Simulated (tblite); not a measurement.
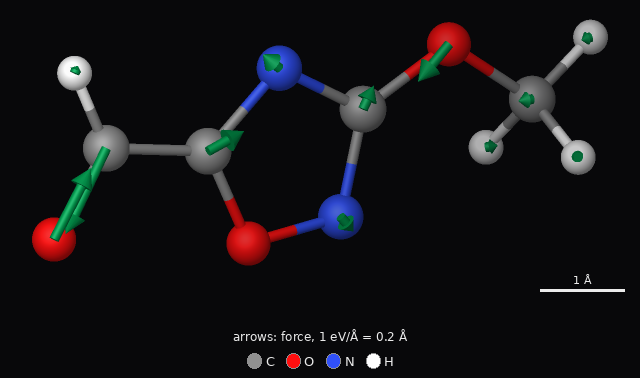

Starting geometry of C$_{4}$H$_{4}$N$_{2}$O$_{3}$ (charge +1, multiplicity 2) with the computed forces as green arrows. A ball-and-stick model, seen at a tilt.

Theory: GFN2-xTB geometry optimisation, gas phase (tblite). 

Question: What follows when this structure is relaxed?

Answer: It isn't relaxed: the largest force vector, on a C atom, is 5.72 eV/Å. The final displacements have little in common with the starting forces (cosine between the two patterns 0.16). An H atom moves most after the best rigid fit: 0.76 Å. Largest moves by element: H 0.76 Å, O 0.38 Å, N 0.30 Å, C 0.13 Å. Among the contacts that change: C–O 1.381 → 1.287 Å, C–O 1.272 → 1.181 Å, C–N 1.351 → 1.307 Å, C–O 1.433 → 1.403 Å. Bond angles that change, for instance: C–C–H 123.3° → 109.4°, C–C–O 117.2° → 126.3°, O–C–H 105.8° → 113.0°. Among other motions, torsion angles change about C–O by about 55°. The energy falls by 19.1 kcal/mol in 81 geometry steps.

Cost: the GFN2-xTB geometry optimisation behind this (13 atoms in its input) took 0.52 s (wall time) on one thread of Arm Neoverse V1, with a peak memory of 0.18 GiB. The host was shared with other jobs.
